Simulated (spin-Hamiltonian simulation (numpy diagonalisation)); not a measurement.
# Magnetic moment of tetrahedral Co²⁺ against temperature and field

Computed from a spin Hamiltonian for tetrahedral Co²⁺ in a powder, as isolated centres without exchange between them. Spin S = 3/2; g = 2.1944, 2.1916 and 2.1968 along x, y and z; no zero-field splitting. χ is taken as moment over field at 1 T.

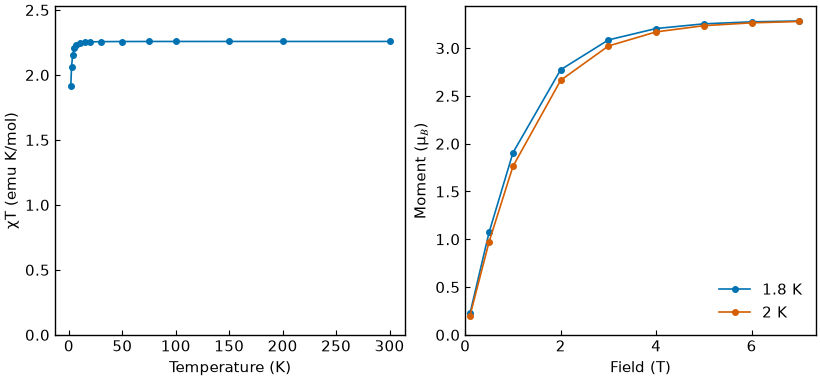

At 300 K χT is 2.258 emu K/mol, an effective moment of 4.25 μ_B. Free spins with S = 3/2 and these g values give the same: N_A μ_B² g² S(S + 1)/3k_B = 2.258. On cooling to 1.8 K it falls by 15 %. The field of 1 T used here begins to saturate the spins at such temperatures, which accounts for it. At 1.8 K and 7 T the moment is 3.28 μ_B, close to the saturation value g S = 3.29 μ_B.
